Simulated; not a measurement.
## Geometry relaxation of SiPH$_{7}$O (part 2 of 2)

Continued. System: SiPH$_{7}$O. Method: RKS PBE0-D4/def2-SVP. The input holds or restrains some coordinates. It belongs to a series of runs on one base structure; here: pulled along the bonds that form and break, towards end B.

Geometry of the input (Å):
```
Si 0.0000  0.0000  0.0000
O  0.0000  0.0000  2.0300
H  -0.9095  -0.2814  2.3671
H  1.3768  0.0000  -0.4862
H  -0.6877  1.1914  -0.4862
H  -0.6877  -1.1914  -0.4862
P  1.2944  -1.9656  0.7820
H  0.4981  -3.1353  0.6631
H  2.4646  -2.1080  -0.0096
H  0.6725  -1.0212  1.8891
```

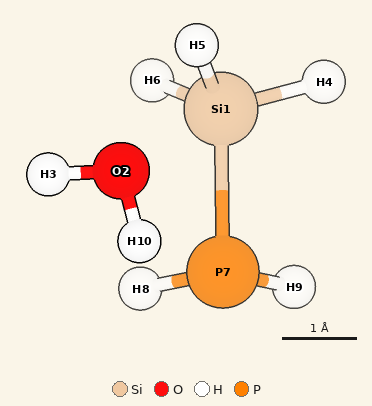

The geometry at step 10 of the log (ball-and-stick view, seen at a tilt; atoms are numbered from 1 in the order of the input).

**Trajectory as extended XYZ, continued**
```
10
Properties=species:S:1:pos:R:3:forces:R:3 step=2 energy=-19307.75359
Si    0.0422   -0.0648   -0.1076    0.3627  -0.6080   1.2289
O    -0.0058    0.0109    2.1663    0.0453  -0.9499  -1.7706
H    -0.9156   -0.2808    2.3730    0.4369   0.0575   0.1184
H     1.3960    0.0139   -0.5021    1.2995   1.3956  -1.3127
H    -0.6889    1.1941   -0.4771   -0.1983   0.3829   0.9921
H    -0.7066   -1.2013   -0.5011   -1.7087  -0.4128  -1.1240
P     1.3134   -2.0154    0.6484   -1.1220   0.2761   2.8610
H     0.4992   -3.1480    0.6572    0.2653  -0.7758  -0.4520
H     2.4832   -2.1156   -0.0233    1.1454  -0.5829  -0.8999
H     0.6044   -0.9045    2.0293   -0.5262   1.2174   0.3591
10
Properties=species:S:1:pos:R:3:forces:R:3 step=3 energy=-19307.54538
Si    0.0887   -0.1359   -0.2197   -0.2532   0.2254   1.2941
O    -0.0036    0.0171    2.2951   -0.5822   0.6552  -0.9767
H    -0.9194   -0.2853    2.3796    0.1030  -0.0858   0.2518
H     1.4238    0.0320   -0.5265    2.1468   1.4777  -1.7272
H    -0.6861    1.1899   -0.4606    0.2620  -0.3506   1.0477
H    -0.7339   -1.2145   -0.5216   -2.1867  -0.9141  -1.4397
P     1.3087   -2.0338    0.5357   -1.8606   0.9091   2.8937
H     0.5019   -3.1615    0.6488    0.2646  -0.8707  -0.4071
H     2.5052   -2.1258   -0.0420    1.7582  -0.6799  -1.0837
H     0.5362   -0.7938    2.1742    0.3481  -0.3663   0.1472
10
Properties=species:S:1:pos:R:3:forces:R:3 step=4 energy=-19307.80545
Si    0.1388   -0.2174   -0.3116   -0.4634   0.4623   0.9861
O    -0.0395    0.0703    2.4308   -0.6725   0.7189  -0.4941
H    -0.9373   -0.2832    2.3931   -0.0457   0.0188   0.2123
H     1.4837    0.0800   -0.5947    1.6007   1.3131  -1.5633
H    -0.6645    1.1582   -0.4198    0.5901  -0.8426   0.8754
H    -0.8042   -1.2357   -0.5785   -1.9268  -0.4756  -1.3001
P     1.2787   -2.0347    0.4225   -1.1881   0.5871   1.8324
H     0.5137   -3.1886    0.6359    0.3834  -0.5747  -0.2007
H     2.5454   -2.1474   -0.0635    1.0690  -0.5199  -0.3146
H     0.5067   -0.7130    2.3488    0.6533  -0.6874  -0.0335
10
Properties=species:S:1:pos:R:3:forces:R:3 step=5 energy=-19308.60832
Si    0.1718   -0.2808   -0.3406   -0.3331   0.3547  -0.0805
O    -0.0839    0.1221    2.4864    0.5188  -0.8865  -0.3386
H    -0.9566   -0.2859    2.4159   -0.0299   0.0406   0.1613
H     1.5230    0.1838   -0.7545    0.0823   0.3673  -0.9879
H    -0.6030    1.0778   -0.3202    0.4739  -0.6366   0.8925
H    -0.9376   -1.1989   -0.7146   -0.5061   0.2381  -0.8771
P     1.2593   -2.0397    0.4078   -0.2065   0.1432   1.5944
H     0.5569   -3.2398    0.6269    0.2563  -0.1794  -0.2374
H     2.5720   -2.1829   -0.0303    0.2554  -0.2508  -0.0841
H     0.5196   -0.6671    2.4862   -0.5110   0.8095  -0.0426
10
Properties=species:S:1:pos:R:3:forces:R:3 step=6 energy=-19309.37474
Si    0.1921   -0.3278   -0.3694   -0.3901   0.5196  -0.5656
O    -0.1080    0.1455    2.4505    0.5402  -1.0221   0.0968
H    -0.9688   -0.2936    2.4512   -0.0051   0.1068   0.1069
H     1.4977    0.2147   -0.9240   -0.4350  -0.1278  -0.7380
H    -0.5413    1.0046   -0.1530    0.3974  -0.5840   0.7554
H    -0.9868   -1.1439   -0.8678    0.2610   0.2929  -0.7255
P     1.2769   -2.0251    0.5285    0.2661  -0.0163   2.1738
H     0.5877   -3.2618    0.5882    0.1238   0.1097  -0.4959
H     2.5593   -2.2046   -0.0228   -0.2100  -0.1372  -0.3807
H     0.5127   -0.6194    2.5818   -0.5484   0.8584  -0.2271
10
Properties=species:S:1:pos:R:3:forces:R:3 step=7 energy=-19310.11880
Si    0.2190   -0.3800   -0.3851   -0.4681   0.8449  -0.9172
O    -0.1342    0.1708    2.4203    0.5875  -1.5663   0.7394
H    -0.9839   -0.2969    2.4780    0.1594   0.3025   0.0257
H     1.4666    0.2116   -1.0799   -0.7903  -0.4471  -0.3449
H    -0.4800    0.9229    0.0133    0.4272  -0.7150   0.3562
H    -0.9882   -1.1124   -1.0132    0.8098   0.3123  -0.3363
P     1.3141   -1.9987    0.7044    0.5232  -0.7403   1.3353
H     0.5987   -3.2529    0.5151    0.3033   0.7475  -0.3419
H     2.5130   -2.2136   -0.0761   -0.7660   0.0423  -0.0576
H     0.4965   -0.5625    2.6864   -0.7859   1.2192  -0.4586
10
Properties=species:S:1:pos:R:3:forces:R:3 step=8 energy=-19310.50293
Si    0.2694   -0.4423   -0.3762   -0.6018   1.2964  -1.3605
O    -0.1664    0.1784    2.4107    0.7529  -1.7662   1.4466
H    -0.9989   -0.3154    2.5176    0.2079   0.3667  -0.0483
H     1.4142    0.1605   -1.2362   -0.7405  -0.5221   0.1189
H    -0.4045    0.8149    0.1552    0.3734  -0.6331  -0.0522
H    -0.8991   -1.1182   -1.1388    0.8374   0.2149   0.1144
P     1.3454   -1.9675    0.8512    0.4628  -1.3946  -0.3789
H     0.5658   -3.1576    0.4173    0.5211   0.9452   0.2844
H     2.4133   -2.1791   -0.1475   -0.7480   0.1009   0.6186
H     0.4823   -0.4852    2.8100   -1.0652   1.3918  -0.7429
10
Properties=species:S:1:pos:R:3:forces:R:3 step=9 energy=-19310.73803
Si    0.2978   -0.4085   -0.3898   -0.4956   0.8574  -1.3304
O    -0.1821    0.1008    2.4197    0.4916  -1.1519   1.1843
H    -1.0213   -0.3762    2.5054    0.0925   0.1965   0.0296
H     1.3581    0.1230   -1.3441   -0.3267  -0.2213   0.0785
H    -0.3473    0.8213    0.1779    0.2176  -0.3230  -0.0341
H    -0.8091   -1.1156   -1.1654    0.3881   0.1499   0.1211
P     1.3955   -1.8919    0.8452    0.5937  -0.4537   0.4780
H     0.5663   -3.0083    0.5499   -0.1987  -0.0260   0.0402
H     2.3113   -2.2304   -0.1969    0.0030   0.0249   0.0162
H     0.4525   -0.5257    2.8612   -0.7655   0.9472  -0.5833
10
Properties=species:S:1:pos:R:3:forces:R:3 step=10 energy=-19310.82986
Si    0.3377   -0.3869   -0.4318   -0.3598   0.6064  -1.1342
O    -0.2462    0.0103    2.3849   -0.5012  -1.2949   1.3993
H    -1.0865   -0.4170    2.6864    0.9631   0.5723  -0.3390
H     1.3351    0.0961   -1.4462   -0.0381  -0.0290  -0.0319
H    -0.2765    0.8186    0.1733    0.1189  -0.0081   0.0067
H    -0.7452   -1.1037   -1.1867    0.0222   0.0093   0.0302
P     1.4456   -1.8353    0.8194    0.5580  -0.4046   0.6064
H     0.5173   -2.8991    0.6413   -0.0684  -0.0464   0.0311
H     2.3016   -2.2703   -0.2347   -0.0323  -0.0613  -0.0496
H     0.4385   -0.5242    2.8573   -0.6624   0.6564  -0.5191
10
Properties=species:S:1:pos:R:3:forces:R:3 step=11 energy=-19310.88542
Si    0.3815   -0.3550   -0.4817   -0.3595   0.3821  -0.9500
O    -0.3511   -0.1377    2.3259   -0.4159  -1.3478   2.2188
H    -1.1252   -0.4797    2.8639    1.2271   0.6218  -0.9992
H     1.3390    0.0872   -1.5419    0.0666   0.0195  -0.0767
H    -0.1832    0.8576    0.1401    0.0712   0.1401   0.0738
H    -0.7189   -1.0823   -1.1845   -0.0958  -0.0060  -0.0025
P     1.5067   -1.7609    0.7982    0.5437  -0.5762   0.4456
H     0.5122   -2.7874    0.7913    0.0165   0.0846   0.0328
H     2.2440   -2.3369   -0.2878   -0.0628   0.0214   0.0789
H     0.4164   -0.5165    2.8396   -0.9910   0.6603  -0.8215
10
Properties=species:S:1:pos:R:3:forces:R:3 step=12 energy=-19310.98995
Si    0.3948   -0.3404   -0.4827   -0.3234   0.4918  -0.8855
O    -0.4268   -0.2288    2.2942    0.2950  -0.5998   1.2279
H    -1.1632   -0.5746    2.8318    0.3743   0.1669  -0.3388
H     1.2928   -0.0056   -1.6410   -0.0268  -0.0023   0.0202
H    -0.0013    0.9387    0.1531    0.0494   0.0455  -0.0213
H    -0.7994   -1.0259   -1.0720   -0.0506   0.0563   0.1022
P     1.5588   -1.7103    0.8006    0.5018  -0.5986   0.3830
H     0.5595   -2.7267    0.8670   -0.0123   0.0532   0.0427
H     2.2350   -2.3307   -0.2958    0.0392  -0.0049   0.0600
H     0.3711   -0.5072    2.8079   -0.8467   0.3919  -0.5904
10
Properties=species:S:1:pos:R:3:forces:R:3 step=13 energy=-19311.04359
Si    0.4206   -0.3233   -0.4797   -0.4799   0.5088  -0.7462
O    -0.5055   -0.2874    2.2575    0.5492  -0.3195   0.8488
H    -1.2038   -0.6813    2.8012    0.1823   0.0457  -0.1668
H     1.2239   -0.1001   -1.7334   -0.0463   0.0005   0.0777
H     0.1798    1.0038    0.1453    0.0559   0.0216  -0.0572
H    -0.8734   -0.9476   -0.9035    0.0089   0.0762   0.0716
P     1.5985   -1.6808    0.8029    0.4953  -0.6185   0.4184
H     0.5970   -2.6925    0.9032    0.0101   0.0565   0.0035
H     2.2627   -2.3165   -0.2884    0.0798  -0.0417   0.0410
H     0.3216   -0.4857    2.7579   -0.8553   0.2705  -0.4910
10
Properties=species:S:1:pos:R:3:forces:R:3 step=14 energy=-19311.06340
Si    0.4103   -0.3122   -0.4660   -0.5718   0.7034  -0.7806
O    -0.5717   -0.3016    2.2400    0.4599  -0.4431   0.8967
H    -1.1974   -0.8485    2.7559    0.5597   0.3372  -0.3685
H     1.1580   -0.1874   -1.7715   -0.1454  -0.0014   0.0870
H     0.3316    1.0769    0.1093    0.0259  -0.2909  -0.1015
H    -0.9735   -0.8451   -0.7700    0.3384   0.1410   0.1113
P     1.6103   -1.6663    0.8038    0.3900  -0.6482   0.6114
H     0.6060   -2.6763    0.8830    0.0524  -0.0020   0.0284
H     2.3492   -2.3355   -0.2187   -0.0429   0.0820  -0.0451
H     0.2987   -0.4154    2.6974   -1.0663   0.1219  -0.4390
10
Properties=species:S:1:pos:R:3:forces:R:3 step=15 energy=-19311.10806
Si    0.4183   -0.3093   -0.4570   -0.3786   0.5576  -0.5652
O    -0.6193   -0.2810    2.2316    0.7336  -0.0305   0.4279
H    -1.1467   -0.9428    2.6915   -0.0215  -0.0650  -0.0146
H     1.0955   -0.2349   -1.7940   -0.0221   0.0031  -0.0019
H     0.4179    1.0685    0.1100    0.0169   0.0016  -0.0333
H    -0.9759   -0.7846   -0.6763   -0.0312  -0.0120  -0.0008
P     1.5934   -1.6746    0.8301    0.4419  -0.5428   0.5267
H     0.6108   -2.7053    0.8636    0.0005  -0.0311  -0.0134
H     2.3656   -2.2945   -0.1971   -0.0039   0.0078  -0.0097
H     0.2620   -0.3530    2.6607   -0.7356   0.1112  -0.3157
10
Properties=species:S:1:pos:R:3:forces:R:3 step=16 energy=-19311.09694 accepted=F
Si    0.4131   -0.2995   -0.4441   -0.3808   0.5789  -0.6215
O    -0.6216   -0.2522    2.2479    0.1605  -1.0756   0.8609
H    -1.0734   -1.0756    2.5651    0.6261   1.0728  -0.3902
H     1.0538   -0.2924   -1.8052   -0.0318  -0.0093   0.0629
H     0.4811    1.1021    0.0673   -0.0015  -0.0688  -0.0159
H    -0.9985   -0.7406   -0.6176   -0.0460   0.0209   0.0048
P     1.5460   -1.6741    0.8695    0.5393  -0.5791   0.4591
H     0.5935   -2.7365    0.8349   -0.0067   0.0379  -0.0323
H     2.3700   -2.2496   -0.1465   -0.0032  -0.0047   0.0447
H     0.2576   -0.2930    2.6917   -0.8560   0.0270  -0.3725
10
Properties=species:S:1:pos:R:3:forces:R:3 step=17 energy=-19311.11205
Si    0.4171   -0.3089   -0.4472   -0.4221   0.6151  -0.6291
O    -0.6238   -0.2640    2.2409    0.5397  -0.3204   0.5772
H    -1.1104   -1.0081    2.6312    0.1812   0.2507  -0.1577
H     1.0691   -0.2646   -1.7990   -0.0095  -0.0176   0.0151
H     0.4529    1.0821    0.0877    0.0102  -0.0133  -0.0091
H    -0.9892   -0.7603   -0.6432   -0.0201  -0.0081   0.0146
P     1.5724   -1.6751    0.8522    0.4681  -0.6014   0.5026
H     0.6011   -2.7193    0.8363    0.0096  -0.0035  -0.0021
H     2.3741   -2.2718   -0.1677    0.0009   0.0127   0.0134
H     0.2582   -0.3216    2.6720   -0.7580   0.0858  -0.3249
10
Properties=species:S:1:pos:R:3:forces:R:3 step=18 energy=-19311.11720
Si    0.4148   -0.3048   -0.4368   -0.4610   0.5378  -0.6309
O    -0.6469   -0.2634    2.2428    0.7099   0.0066   0.4118
H    -1.0784   -1.0524    2.5904    0.0079  -0.0117  -0.0035
H     1.0310   -0.3170   -1.8041   -0.0049   0.0037  -0.0119
H     0.5121    1.0929    0.0672    0.0075   0.0205   0.0119
H    -1.0102   -0.7178   -0.5798    0.0035   0.0041  -0.0055
P     1.5488   -1.6810    0.8699    0.4768  -0.6238   0.5246
H     0.6055   -2.7479    0.7797    0.0000   0.0150   0.0072
H     2.4041   -2.2334   -0.1301    0.0186   0.0143  -0.0022
H     0.2408   -0.2869    2.6641   -0.7581   0.0335  -0.3015
```

A run of the PBE0-D4/def2-SVP relaxation behind this (10 atoms in its input) took 36 s of wall time on 2 threads of Intel Xeon Platinum 8259CL (Skylake/Cascade Lake), with a peak memory of 0.18 GiB. Launch command: `dft run input.yaml --threads 2 --pin off --max-ram 3072MiB --backend cpu --events-out ev --progress --plain --runs-dir out`. The host was shared with other jobs. The program was a development build.
